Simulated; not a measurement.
ZrH5SO3Cl: several calculations on one system

Part 1: Relaxation

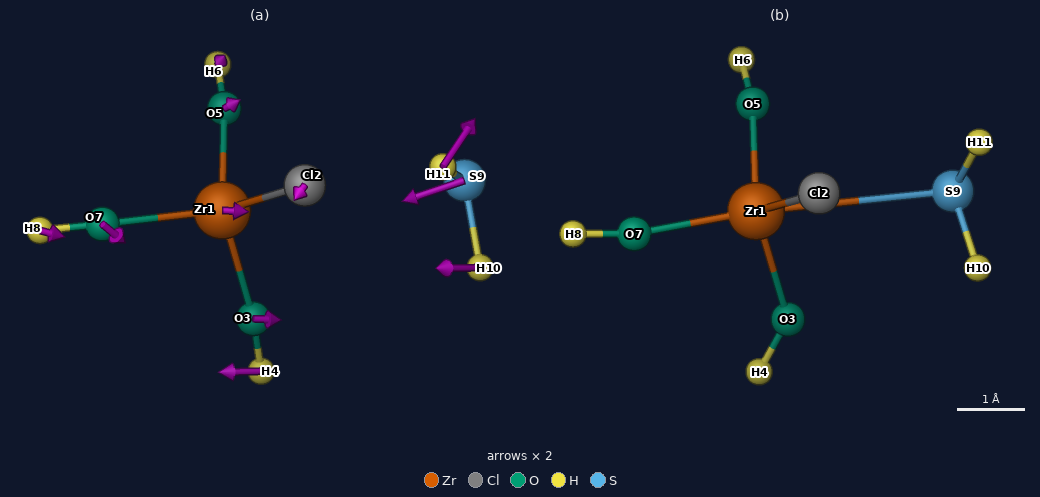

The structure of ZrH$_{5}$SO$_{3}$Cl before (left) and after (right) a relaxation, at one scale. The purple arrows give the displacements, 2 times their true length.

The picture is a ball-and-stick view, seen face on.

The run was meant to prepare an end point of a later path (reaction) calculation, from a guessed geometry; whether the relaxed structure still is that end point isn't judged here.

Level of theory: RKS B3LYP-D4/def2-SVP.

Input
```yaml
crystal:
  periodic: [false, false, false]
  atoms:
    - { symbol: Zr, position_ang: [-0.155266, -0.264109, 0.181039] }
    - { symbol: Cl, position_ang: [-0.145874, -0.179774, 2.675974] }
    - { symbol: O, position_ang: [1.586074, -0.512362, -0.588661] }
    - { symbol: H, position_ang: [2.384356, -0.661849, -1.099503] }
    - { symbol: O, position_ang: [-1.138801, 1.188693, -0.59265] }
    - { symbol: H, position_ang: [-1.589568, 1.826615, -1.147683] }
    - { symbol: O, position_ang: [-1.144331, -1.857479, -0.193333] }
    - { symbol: H, position_ang: [-1.637664, -2.604514, -0.532377] }
    - { symbol: S, position_ang: [1.72142, 2.745951, 1.388032] }
    - { symbol: H, position_ang: [2.861445, 2.028282, 1.506136] }
    - { symbol: H, position_ang: [1.115208, 2.046446, 2.412227] }
basis:
  gaussian: { orbitals: def2-SVP }
hamiltonian:
  xc: b3lyp
  dispersion: d4
relax:
  f_tol: 0.03
  max_steps: 50
output:
  orbitals: {}
```

Launched with:
```bash
dft run input.yaml --threads 4 --pin off --max-ram 5120MiB --backend cpu --events-out ev --progress --plain --runs-dir out
```

### What changed between the two?

After 24 accepted moves (25 points after the start) the energy has fallen by 9.82 kJ/mol. Largest force component: 0.8 eV/Å at the start, 0.02 eV/Å at the end. The line search rejected the trial step at point 14 of the run, counted from 0. The forces were under the threshold at step 16 (counted from 0), but the run went on from there. The atom that moves furthest after the best rigid fit is H11 (0.54 Å). Largest moves by element: H 0.54 Å, S 0.51 Å, O 0.29 Å, Zr 0.21 Å, Cl 0.16 Å. Near-neighbour distances that change, for instance: Zr1–S9 3.747 → 3.066 Å, Zr1–Cl2 2.496 → 2.428 Å, Zr1–O3 1.920 → 1.956 Å, S9–H11 1.380 → 1.353 Å. New bonds form, among them: Zr1–S9 (3.75 → 3.07 Å). Bond angles that change, for instance: Zr1–O3–H4 171.2° → 138.2°, O3–Zr1–O7 106.4° → 101.4°, Zr1–O5–H6 168.4° → 165.3°.

Limits of the set-up: the start holds two separate molecules, 2.6 Å apart at their closest, whose relative position is a soft coordinate.

Part 2: Relaxation

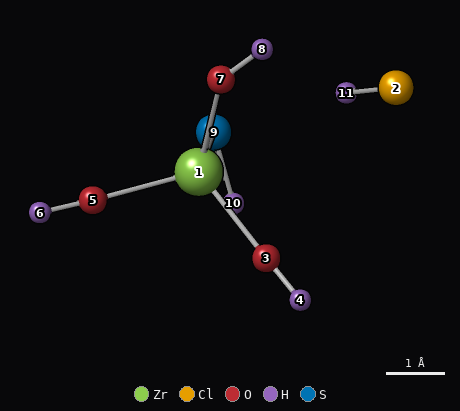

This is the input geometry for a relaxation of ZrH$_{5}$SO$_{3}$Cl. The picture is a ball-and-stick view, seen from a free direction.

The run was meant to prepare an end point of a later path (reaction) calculation, from a guessed geometry; whether the relaxed structure still is that end point isn't judged here.

These are results of an electronic-structure code, RKS B3LYP-D4/def2-SVP, not measurements.

The input:
```yaml
crystal:
  periodic: [false, false, false]
  atoms:
    - { symbol: Zr, position_ang: [0.016839, 0.493316, -0.208412] }
    - { symbol: Cl, position_ang: [1.042002, -1.263812, 2.911061] }
    - { symbol: O, position_ang: [1.607879, -0.451893, -0.726164] }
    - { symbol: H, position_ang: [2.359652, -0.982941, -0.999873] }
    - { symbol: O, position_ang: [-0.789614, 1.341299, -1.734218] }
    - { symbol: H, position_ang: [-1.230881, 1.734658, -2.491061] }
    - { symbol: O, position_ang: [-1.333618, -0.568893, 0.665174] }
    - { symbol: H, position_ang: [-1.472903, -1.32114, 1.25495] }
    - { symbol: S, position_ang: [0.67309, 2.269971, 1.492954] }
    - { symbol: H, position_ang: [1.934909, 2.433819, 1.029021] }
    - { symbol: H, position_ang: [1.049646, 0.071517, 2.815768] }
basis:
  gaussian: { orbitals: def2-SVP }
hamiltonian:
  xc: b3lyp
  dispersion: d4
relax:
  f_tol: 0.03
  max_steps: 50
```

Launched with:
```bash
dft run input.yaml --threads 4 --pin off --max-ram 5120MiB --backend cpu --events-out ev --progress --plain --runs-dir out
```

> What does the optimiser find from here?

Cl2 moves most after the best rigid fit: 1.13 Å. Largest moves by element: Cl 1.13 Å, H 1.02 Å, S 0.38 Å, O 0.22 Å, Zr 0.15 Å. Some distances before and after: Zr1–H11 3.223 → 3.188 Å, Cl2–H11 1.339 → 1.324 Å, Zr1–S9 2.546 → 2.533 Å, Zr1–O3 1.922 → 1.934 Å. Among the angles between lasting bonds that change: Zr1–O3–H4 175.6° → 131.5°, Zr1–O7–H8 143.8° → 173.0°, O5–Zr1–O7 108.0° → 115.4°. Among other motions, groups turn about Zr1–S9 by about 25°. After 39 accepted moves (45 points after the start) the energy has fallen by 0.080 eV. The largest force component goes from 0.82 to 0.018 eV/Å. The line search rejected the trial steps at points 4, 20, 23, 31, 34, 38 of the run, counted from 0. The forces were under the threshold at step 21 (counted from 0), but the run went on from there.

History of the run:

```
step  E − E(0), eV  largest force component, eV/Å      note
   0        0.0000                         0.8244          
   1       -0.0362                         0.5863          
   2       -0.0442                         0.4924          
   3       -0.0526                         0.3453          
   4       -0.0524                         0.2332  rejected
   5       -0.0557                         0.1595          
   6       -0.0559                         0.1388          
   7       -0.0568                         0.0971          
   8       -0.0569                         0.1503          
   9       -0.0580                         0.0460          
  10       -0.0581                         0.0454          
  12       -0.0591                         0.0877          
  14       -0.0604                         0.2129          
  16       -0.0616                         0.2455          
  17       -0.0642                         0.0341          
  19       -0.0654                         0.0645          
  21       -0.0658                         0.0262          
  23       -0.0660                         0.1009  rejected
  25       -0.0667                         0.0264          
  27       -0.0672                         0.0692          
  28       -0.0674                         0.0935          
  30       -0.0680                         0.0969          
  32       -0.0684                         0.0833          
  34       -0.0658                         0.4266  rejected
  36       -0.0724                         0.1199          
  38       -0.0733                         0.3108  rejected
  39       -0.0759                         0.0876          
  41       -0.0789                         0.1494          
  43       -0.0796                         0.1073          
  45       -0.0801                         0.0178
```

Final geometry:

```xyz
11

Zr   -0.1298    0.4449   -0.2071
Cl    2.1095   -1.0782    2.5928
O     1.4756   -0.5576   -0.6047
H     2.0170   -1.1447   -0.0572
O    -0.6286    1.4413   -1.7743
H    -0.9768    1.8686   -2.5586
O    -1.5210   -0.6258    0.5643
H    -2.1724   -1.2503    0.8899
S     0.5092    1.9941    1.6925
H     1.5643    2.5240    1.0246
H     1.6101    0.1397    2.4472
```

The end point in the same view:

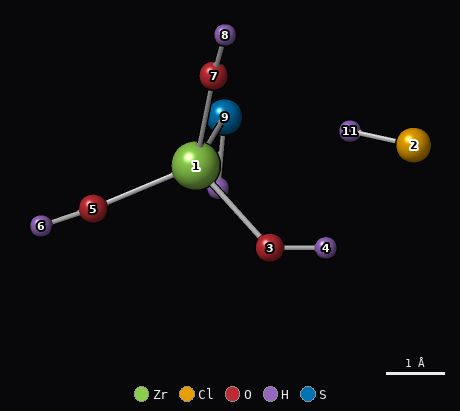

Limits of the set-up: the start holds two separate molecules, 2.6 Å apart at their closest, whose relative position is a soft coordinate.

Part 3: Path

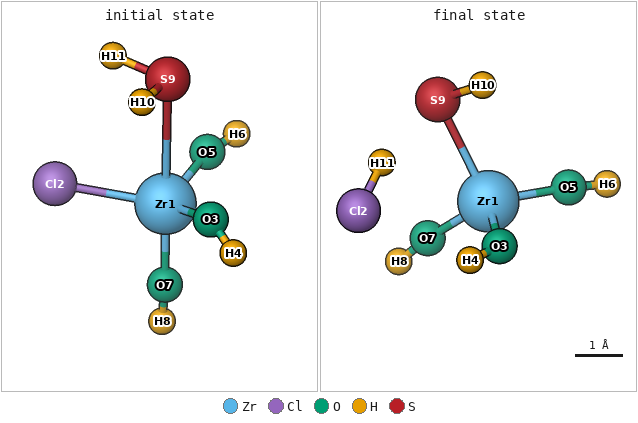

The two relaxed end points of a path for ZrH5SO3Cl. The picture is a ball-and-stick view, seen from a free direction.

All numbers below come from RKS B3LYP-D4/def2-SVP.

Run with 5 movable images; climbing image; force threshold 0.05 eV/Å; iteration limit 60.

Start:
```xyz
11

Zr   -0.0231   -0.1231    0.2616
Cl   -0.1175   -0.3466    2.6775
O     1.7379   -0.3310   -0.5631
H     2.1793   -0.9330   -1.1704
O    -1.1322    1.2853   -0.4567
H    -1.6307    1.8728   -1.0262
O    -0.8945   -1.7413   -0.2881
H    -1.4751   -2.4725   -0.5056
S     1.5842    2.3457    1.1123
H     2.6062    1.6380    1.6439
H     1.0225    2.5616    2.3240
```

End:
```xyz
11

Zr   -0.1401    0.4237   -0.2018
Cl    2.3402   -0.9918    2.4474
O     1.6240   -0.2096   -0.6787
H     2.2644   -0.7494   -0.1929
O    -0.8135    1.4954   -1.6494
H    -1.2342    1.9440   -2.3849
O    -1.3091   -0.9710    0.4023
H    -1.8335   -1.7399    0.6350
S     0.1982    1.8199    1.8846
H     1.1372    2.6127    1.3104
H     1.6235    0.1218    2.4372
```

**Predict the minimum-energy path and its barrier.**

Forward barrier 19.5 kcal/mol, backward barrier 2.4 kcal/mol, with image 5 at the top; the reaction energy is +17.2 kcal/mol. Breaking: S9–H11 (1.35 → 1.77 at the top → 2.28 Å), Zr1–Cl2 (2.43 → 2.90 at the top → 3.90 Å). Forming: Cl2–H11 (3.14 → 1.48 at the top → 1.32 Å). The band converged in 37 iterations, with a climbing image at the top.

Energies of the converged images:

| image | path (Å) | E (kcal/mol) |
| --- | --- | --- |
| 0 | 0.00 | 0.0 |
| 1 | 1.28 | 0.1 |
| 2 | 2.55 | 1.1 |
| 3 | 3.83 | 5.4 |
| 4 | 5.10 | 9.1 |
| 5 | 6.38 | 19.5 |
| 6 | 8.00 | 17.2 |

The geometry at the top of the path:

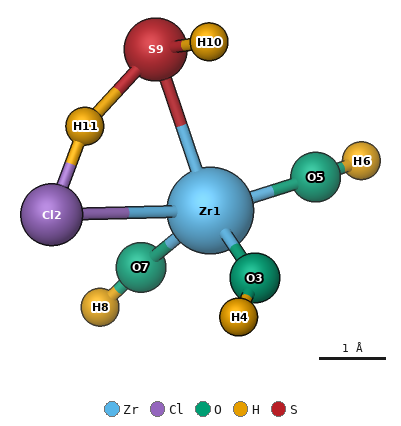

Wall-clock times: B3LYP-D4/def2-SVP relaxation (2 runs, 11 atoms), 66 s to 1.9 min each; B3LYP-D4/def2-SVP vibrational analysis, 1.7 min; B3LYP-D4/def2-SVP path search (11 atoms), 7.5 min. They ran on 4 threads of Arm Neoverse V2. Each time covers all that its run computed. The hosts were shared with other jobs. The program was a development build.
